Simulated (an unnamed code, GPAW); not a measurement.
# Ballistic transport through a Nb chain with one O atom in line, from relaxation to T(E), part 2 of 4

Aim: the conductance of a Nb chain with one O atom in line after relaxation, and whether geometry, basis or functional moves it most.

GPAW 26.7.0 and the unnamed code; unnamed-code plane waves; relaxation of the junction with the lead ends held (the session's first sound run).

So far. Step 2 (Relaxation): The relaxation lowered the energy of the cell by 5.91 eV.

**3. Plane waves, PBE**

Plane waves give the reference curve, free of the bias of atom-centred orbitals.

This step: unnamed-code plane waves; Landauer transmission by layers, zero bias (unnamed code).

File input.yaml:

```yaml
crystal:
  lattice:
    - [9.0, 0.0, 0.0]
    - [0.0, 9.0, 0.0]
    - [0.0, 0.0, 38.4888]
  atoms:
    - { symbol: Nb, position: [0.5, 0.5, 0.0305283615] }
    - { symbol: Nb, position: [0.5, 0.5, 0.0915850845] }
    - { symbol: Nb, position: [0.5, 0.5, 0.1526418075] }
    - { symbol: Nb, position: [0.5, 0.5, 0.2136985305] }
    - { symbol: Nb, position: [0.5, 0.5, 0.2747552535] }
    - { symbol: Nb, position: [0.5, 0.5, 0.3358119765] }
    - { symbol: Nb, position: [0.48229045, 0.5287456498, 0.4317012415] }
    - { symbol: Nb, position: [0.4714530648, 0.5454109944, 0.4841421539] }
    - { symbol: O, position: [0.4643852854, 0.55657976, 0.540321816] }
    - { symbol: Nb, position: [0.5102349314, 0.493662814, 0.584929917] }
    - { symbol: Nb, position: [0.3910975021, 0.6561166723, 0.6243081938] }
    - { symbol: Nb, position: [0.5, 0.5, 0.6641880235] }
    - { symbol: Nb, position: [0.5, 0.5, 0.7252447465] }
    - { symbol: Nb, position: [0.5, 0.5, 0.7863014695] }
    - { symbol: Nb, position: [0.5, 0.5, 0.8473581925] }
    - { symbol: Nb, position: [0.5, 0.5, 0.9084149155] }
    - { symbol: Nb, position: [0.5, 0.5, 0.9694716385] }
kpoints:
  mp_grid: { grid: [1, 1, 2] }
hamiltonian:
  xc: pbe
scf:
  occupations: { method: fermi_dirac, width: 0.1 }
output:
  transmission:
    leads: [[0, 1]]
    e_range: [-2, 2]
    de: 0.025
    kmesh: [1, 1]
    reduced_basis: true
  write_potential: true
  write_density: true
  volumetric_format: npy
  elf: true
```

The run is started by

```
> dft run input.yaml --threads 4 --pin off --max-ram 8192MiB --backend cpu --events-out ev --progress --plain --runs-dir out
```

Numbers of over 12 decimals in the logs are rounded to 6 here.

What it wrote:

```text
[...]
Crystal: 17 atoms, lattice volume = 3117.593 Å³
Basis set: ecut = 420 eV, 60853 PW (Γ)
Bands: 129, of which v1, the nominal top of the filled ones, is band 107 counted from 1 (106 counted from 0)
Symmetry: 1 space group operations
[...]
k-points: 2
[...]
SCF iter   1: F=—  HF=-73341.218783 eV  |F-HF|=—  |Δ(HF+E_count)|=         —  Δρ=1.75e-2  dr2=1.79e2  ethr=1.77e-3  ⟨swp⟩=10.5  Hψ=1179  notcnv=0
[...]
SCF iter  13: F=-73337.627165 eV  HF=-73337.627165 eV  |F-HF|=2.84e-8  |Δ(HF+E_count)|=   1.71e-7  Δρ=9.62e-7  dr2=7.44e-8  ethr=4.67e-11  ⟨swp⟩=12.0  Hψ=836  notcnv=0
SCF 1 converged in 13 iterations: F = -73337.627165 eV  dr2 = 7.44e-8
[...]
transmission: 48 of 288 steps passed
transmission: 96 of 288 steps passed
[...]
transmission: 288 of 288 steps passed
WARN: The output density's exchange-correlation potential varies sharply where the density is thin. Do not read a vacuum level from v_tot or v_xc, or from such a field of the output density. On a cell that repeats whose density bears no net charge and no dipole along the vacuum's axis use v_es (v_loc + v_h of the components); under efield.dipole_correction with no amplitude use v_es + v_field, which holds any externa [...]
SCF converged after 13 iterations
Free energy (F): -73337.627165 eV
[...]
Internal energy: -73336.117251 eV  (E = F + TS)
E sigma→0 (E₀):  -73336.872208 eV
Entropy (-TS):   -1.509914 eV (-88.818 meV/atom)
Fermi energy:    -1.854773 eV
[...]
--- Band table (eV) ---
  k-point 0: bands = [... 103 lower, -1.9890, -1.9510, -1.9139, -1.9051, -1.8259, -1.8163, -1.8042, -1.6770, ... 18 higher]
  k-point 1: bands = [... 103 lower, -1.9880, -1.9682, -1.9180, -1.9028, -1.8249, -1.8171, -1.7920, -1.7314, ... 18 higher]
--- Transmission ---
  basis      : 717 plane waves across, 48 finite elements along
  points     : 1, standing for a mesh of 1 x 1
  filling    : by the input's occupations and mesh, since the crystals that have channels conduct as metals do. If one of these is a semiconductor, that mesh has misplaced its level
  energies   : 161 from -2.000000 to 2.000000 eV about the Fermi level, 0.025000 eV apart; the leads are filled to 0.000000 eV, and channels, transmission and decay are at 0.000000 eV
  crystal 0  : Nb1, at the sites [0, 1], period 2.3500 Å, over 28.20 Å; its Hamiltonian steps by up to 13.1 meV
    offset         : up to 0.0000 Å between an atom of the period and one for which it stands
    filled         : 24.7 meV over the level at which it is neutral
    channels       : 6.000000e0 a spin
    conductance    : 5.6689e14 S/m² at 300 K; may be off by some 0.0 % by where its bands' edges are placed, 0.9 % from the distance to neutral
  junction   : crystal 0 to crystal 0, 0.70 to 36.84 Å
    transmission   : 2.165986e-1 a spin
    error estimate : 3.426622e-5 a spin from the reduction of the transverse basis, at the most 2.004669e-3 at 1.975000 eV
    conductance    : 2.3584e13 S/m² at 300 K (2.3948e13 on every other energy)
    error estimate : 1.5 % from the energy spacing and 0.0 % from band edges of the leads and from resonances (wavevectors taken as independent; lower de), 0.3 % from the reduction of the transverse basis, 48.7 % from the steps of its leads' Hamiltonians or their offsets (lay more layers), 9.1 % from the distance to neutral
    resistance     : 4.0638e-2 Ω µm² beyond half of each lead's own
```

It took 3.3 min on 4 threads of Intel Xeon 6975P-C (Granite Rapids), shared host; peak memory 4.2 GiB; 8.7 min of CPU time.

The column dr2 measures how far the density is from self-consistency, as an energy; F and HF (Harris–Foulkes) agree once it is small.

Numbers from this step:

```
free energy                                             : -73337.6272 eV
lead level                                              : 0 eV from the Fermi level
transmission at the Fermi level (one spin)              : 0.2166
open channels of the lead at the Fermi level (one spin) : 6
step of the potential along the lead                    : 13.1 meV
offset of the lead                                      : 0 Å
filling of the lead less its bulk value, in size        : 24.7 meV
conductance                                             : 0.2466 G₀
```

One spin. Table of transmission, zone mean by energy, zero at the Fermi level:

```
energy (eV)  transmission, zone mean
     -2.000                  0.00761
     -1.800                   0.0349
     -1.600                    0.883
     -1.400                   0.0730
     -1.200                    0.632
     -1.000                   0.0212
     -0.800                   0.0576
     -0.600                    0.170
     -0.400                    0.172
     -0.200                    0.176
     -0.050                    0.453
      0.000                    0.217
      0.200                    0.261
      0.400                    0.336
      0.600                    0.503
      0.650                    0.529
      0.800                    0.353
      1.000                    0.233
      1.200                    0.429
      1.350                    0.615
      1.400                    0.602
      1.600                    0.421
      1.800                    0.418
      2.000                    0.874
```

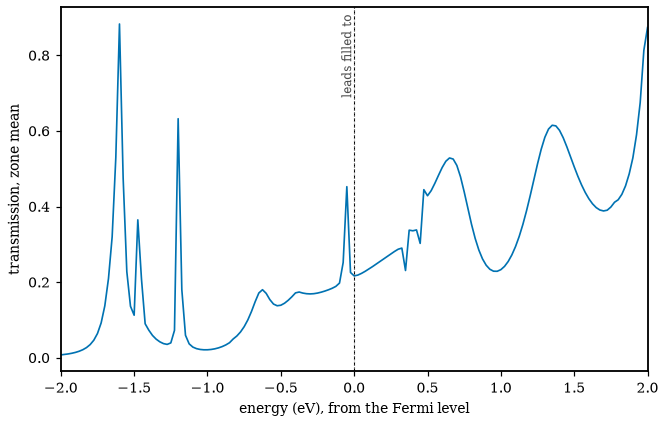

Transmission, zone mean against energy.

One spin. The open channels, zone mean by energy, zero at the Fermi level:

```
energy (eV)  open channels, zone mean
     -2.000                         3
     -1.500                         3
     -1.000                         4
     -0.500                         4
      0.000                         6
      0.500                         6
      1.000                         6
      1.500                         6
      2.000                         2
```

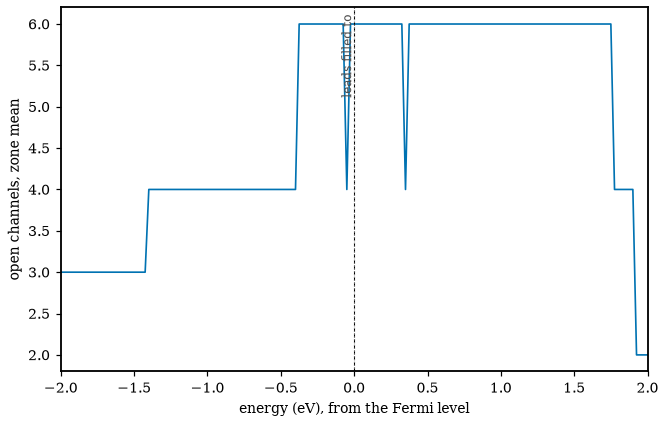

Open channels, zone mean against energy.

Crystal 0, spin -, k parallel (0, 0); distinct values, listed up to 1.5 1/Å. The Im kz of the slowest decaying states by energy, zero at the Fermi level:

```
energy (eV)  decay 1 (Å⁻¹)  decay 2 (Å⁻¹)  decay 3 (Å⁻¹)  decay 4 (Å⁻¹)
     -2.000          0.408          0.771          0.775           1.12
     -1.500          0.150          0.648          0.652           1.05
     -1.000          0.486          0.490          0.987          0.988
     -0.500          0.205          0.214          0.915          0.915
      0.000          0.834          0.835          0.991           1.12
      0.500          0.743          0.743          0.921           1.06
      1.000          0.633          0.633          0.846          0.990
      1.500          0.478          0.479          0.764          0.918
      2.000          0.140          0.140          0.277          0.277
```

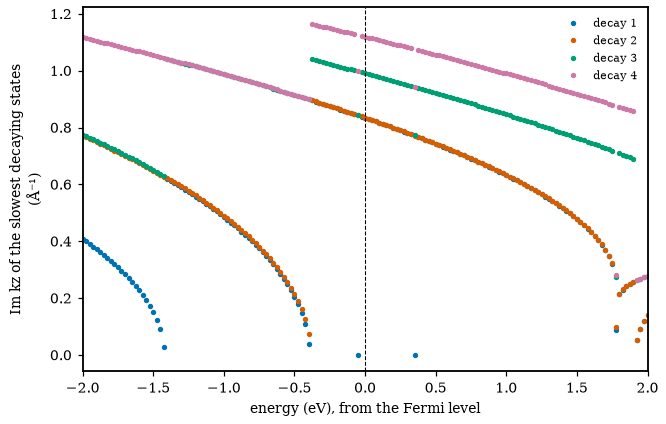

Im kz of the slowest decaying states against energy.

Crystal 0, spin -, k parallel (0, 0). Table of Re kz of states that move upwards by energy, zero at the Fermi level:

```
energy (eV)  channel 1 (Å⁻¹)  channel 2 (Å⁻¹)  channel 3 (Å⁻¹)  channel 4 (Å⁻¹)  channel 5 (Å⁻¹)  channel 6 (Å⁻¹)
    -2.0000            -1.02            -1.02            0.301                -                -                -
    -1.7500           -0.959           -0.959            0.333                -                -                -
    -1.5000           -0.902           -0.902            0.362                -                -                -
    -1.2500           -0.851           -0.850            0.224            0.390                -                -
    -1.0000           -0.803           -0.803            0.351            0.416                -                -
    -0.7500           -0.758           -0.757            0.440            0.445                -                -
    -0.5000           -0.714           -0.714            0.466            0.520                -                -
    -0.2500           -0.672           -0.672            0.238            0.245            0.489            0.588
     0.0000           -0.630           -0.630            0.404            0.408            0.512            0.649
     0.2500           -0.588           -0.588            0.525            0.528            0.534            0.705
     0.5000           -0.546           -0.545            0.556            0.629            0.631            0.758
     0.7500           -0.501           -0.501            0.578            0.724            0.726            0.808
     1.0000           -0.452           -0.452            0.599            0.816            0.817            0.856
     1.2500           -0.395           -0.395            0.620            0.902            0.909            0.911
     1.5000           -0.318           -0.318            0.641            0.948             1.01             1.01
     1.7500           -0.113           -0.108            0.662            0.992             1.14             1.14
     2.0000            0.682             1.04                -                -                -                -
```

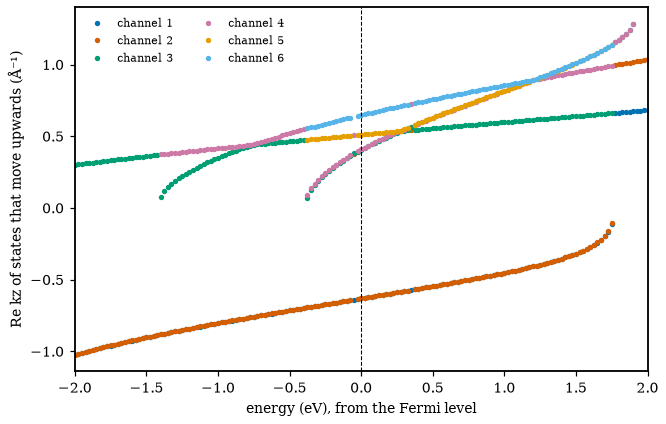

Re kz of states that move upwards, plotted against energy.

The electrostatic potential energy of an electron (with the applied field's), less the Fermi level, planar mean oscillates, so the rows of the table below give means over windows of 5 Å about each position, cut where the curve ends. Its first 14 maxima inside the range that stand out by 2 % of the span (Å: eV): 2.3: 3.65, 4.7: 3.63, 7.0: 3.66, 9.4: 3.60, 11.7: 3.69, 14.8: 3.89, 17.7: 3.30, 20.1: 3.58, 21.4: 3.22, 23.2: 1.58, 24.8: 1.78, 26.8: 3.41, 29.1: 3.56, 31.5: 3.61. Its first 14 minima: 1.1: 1.50, 3.6: 1.49, 5.8: 1.50, 8.3: 1.48, 10.5: 1.50, 13.0: 1.29, 16.5: 1.36, 18.7: 1.25, 20.8: 3.01, 22.5: 0.861, 23.9: 0.873, 25.5: 1.06, 27.9: 1.34, 30.2: 1.45.

Electrostatic potential energy of an electron (with the applied field's), less the Fermi level, planar mean against z; means over each step:

```
z (Å)  electrostatic potential energy of an electron (with the applied field's), less the Fermi level, planar mean (eV)
    0                                                                                                              2.68
    5                                                                                                              2.67
   10                                                                                                              2.62
   15                                                                                                              2.67
   20                                                                                                              2.57
   25                                                                                                              1.77
   30                                                                                                              2.50
   35                                                                                                              2.55
```

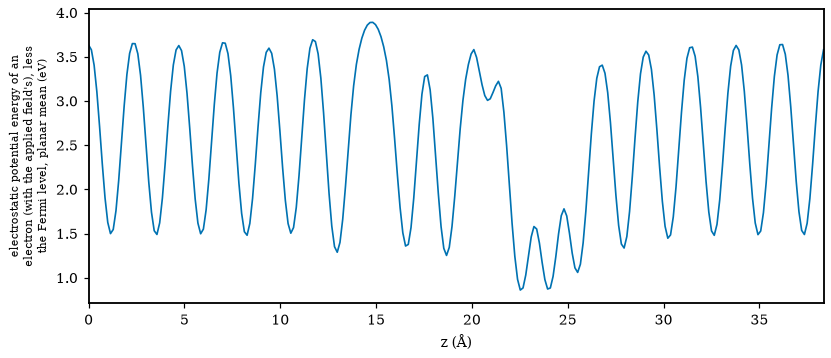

Electrostatic potential energy of an electron (with the applied field's), less the Fermi level, planar mean against z.

The valence density, planar mean oscillates, so the rows of the table below give means over windows of 2.28 Å about each position, cut where the curve ends. Its first 14 maxima inside the range that stand out by 2 % of the span (Å: e/Å³): 1.1: 0.118, 3.6: 0.117, 5.8: 0.118, 8.3: 0.117, 10.5: 0.118, 13.0: 0.117, 16.5: 0.117, 18.7: 0.118, 20.8: 0.0866, 22.5: 0.126, 24.1: 0.131, 25.5: 0.125, 27.9: 0.117, 30.2: 0.118. Its first 14 minima: 2.3: 0.0275, 4.7: 0.0268, 7.0: 0.0275, 9.4: 0.0265, 11.7: 0.0290, 14.8: 0.00739, 17.7: 0.0424, 19.8: 0.0137, 21.5: 0.0313, 23.2: 0.0723, 24.8: 0.0712, 26.8: 0.0271, 29.1: 0.0273, 31.5: 0.0273.

Table of valence density, planar mean by z; means over each step:

```
z (Å)  valence density, planar mean (e/Å³)
 1.14                               0.0695
 3.42                               0.0696
 5.70                               0.0694
 7.98                               0.0695
10.26                               0.0692
12.54                               0.0688
14.82                               0.0142
17.10                               0.0794
19.38                               0.0608
21.66                               0.0768
23.94                               0.0990
26.22                               0.0713
28.50                               0.0685
30.78                               0.0687
33.06                               0.0690
35.34                               0.0692
37.62                               0.0783
```

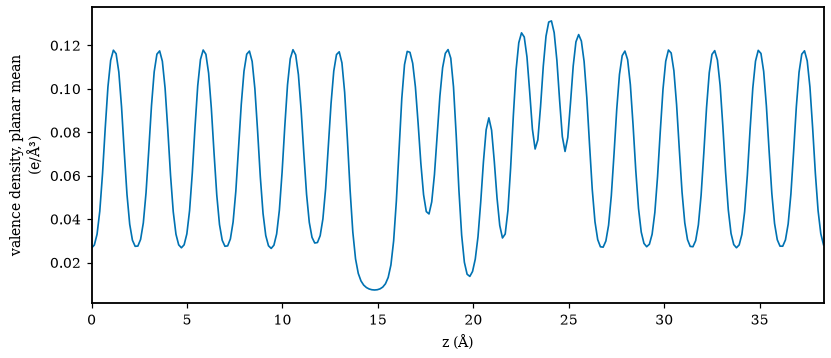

Valence density, planar mean against z.

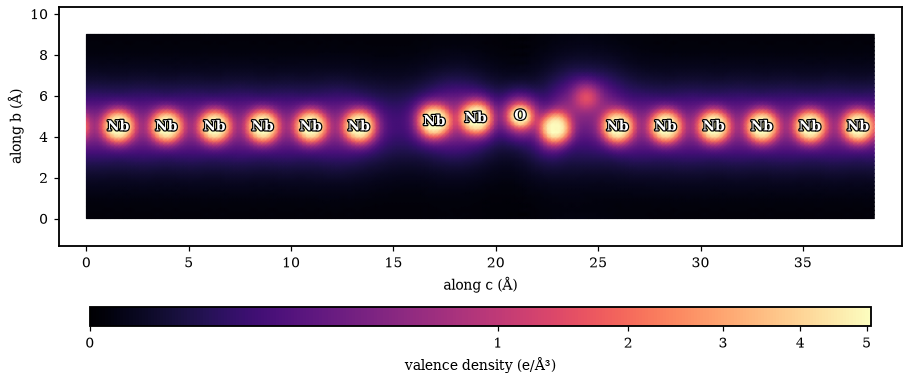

Valence density in the cb plane at fractional x = 0.482, with atoms of Nb and O within 0.2 Å of it. It is the smooth field of the valence electrons, not physical close to the nuclei. The colour scale is stretched toward low values.

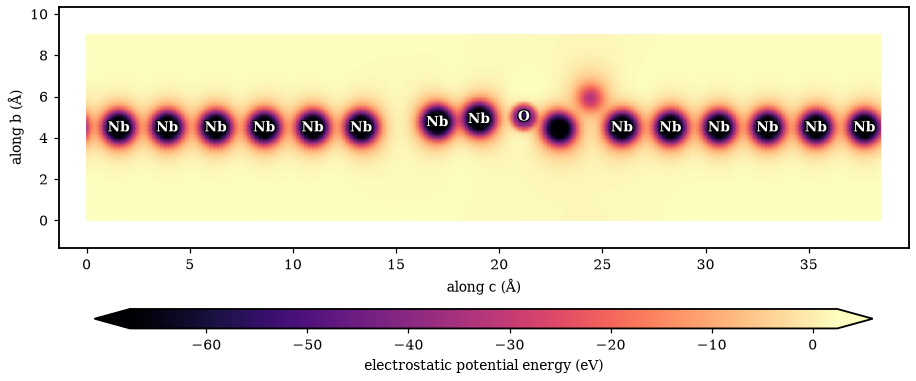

Electrostatic potential energy in the cb plane at fractional x = 0.482, with atoms of Nb and O within 0.2 Å of it. With pseudopotentials it is smooth inside the atoms' cores, unlike the true potential.

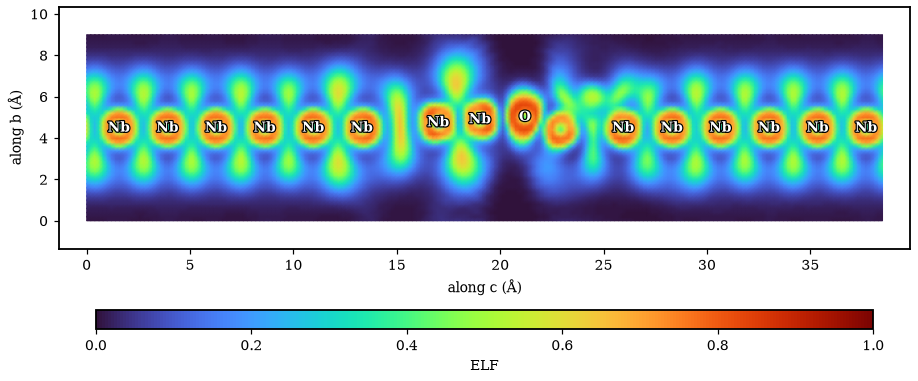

ELF in the cb plane at fractional x = 0.482, with atoms of Nb and O within 0.2 Å of it. It is the smooth field of the valence electrons, not physical close to the nuclei.

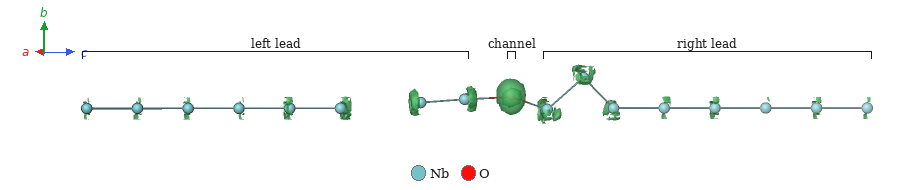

Surface of ELF = 0.77.

The largest of the program's own error estimates on the conductance is 49 %. T at the Fermi level is 0.217 of 6 open channels a spin.

[end of part 2 of 4]

[Logs are printed without paths, hosts, clocks, repeated set-up lines and the standing remarks that a program may print on its own settings, such as how far it seeks lower states.]

[Hosts, paths, dates, database ids (printed as entryN), source tags and the programs' standing remarks are cut or masked in the printed files.]
